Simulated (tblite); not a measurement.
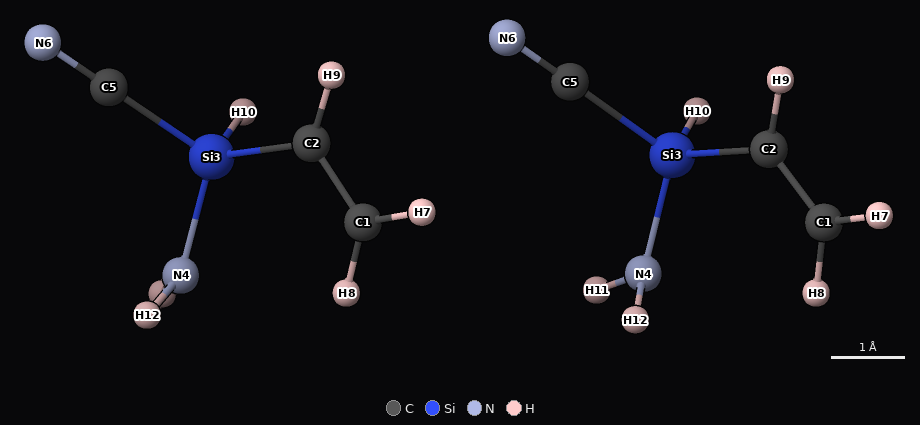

Two geometries of C3H6N2Si, drawn at one scale. One is the start of a relaxation, the other its converged end. Style: ball-and-stick. Shown at a tilt.

Method: GFN2-xTB geometry optimisation, gas phase in tblite. 

**Which of the two is the end point?**

The right one is the relaxed one. H12 moves most after the best rigid fit: 0.40 Å. By element the largest moves are H 0.40 Å, Si 0.14 Å, N 0.10 Å, C 0.09 Å. Near-neighbour distances that change, for instance: C2–Si3 1.823 → 1.881 Å, N4–H12 1.036 → 1.007 Å, C5–N6 1.172 → 1.146 Å, N4–H11 1.032 → 1.007 Å. Bond angles that change, for instance: C2–Si3–H10 106.5° → 115.6°, Si3–C2–H9 124.0° → 116.6°, C1–C2–Si3 117.8° → 125.0°. Groups turn about Si3–N4 by about 25°. After 62 geometry steps the energy has fallen by 0.328 eV. The run took 0.48 s on 1 thread of Intel(R) Xeon(R) Platinum 8259CL CPU @ 2.50GHz, with other jobs on the host.
